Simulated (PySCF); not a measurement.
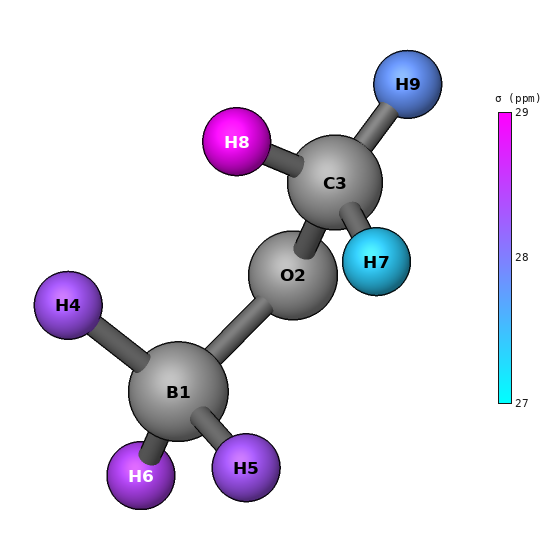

Atoms are coloured by their isotropic NMR shieldings (H only, the others grey). Charge −1, singlet. Geometry: a frame of a GFN2-xTB molecular-dynamics simulation, not a minimum. Method: GIAO PBE0/pcSseg-1 NMR shielding, non-relativistic, gas phase (PySCF 2.14.0).

**Which H atom is the most shielded (lowest chemical shift)?**

H8 (28.96 ppm).

**Which H atom is the least shielded (highest chemical shift)?**

H7 (27.37 ppm).

**How wide is the range of H shifts?**

1.59 ppm.

List the isotropic NMR shieldings of the H atoms.

```
atom  σ (ppm)
  H4    28.31
  H5    28.32
  H6    28.45
  H7    27.37
  H8    28.96
  H9    27.81
```

Timing: the PBE0/pcSseg-1 NMR shielding run behind this (9 atoms in its input) took 6.3 s (wall time) on one thread (processor not recorded).
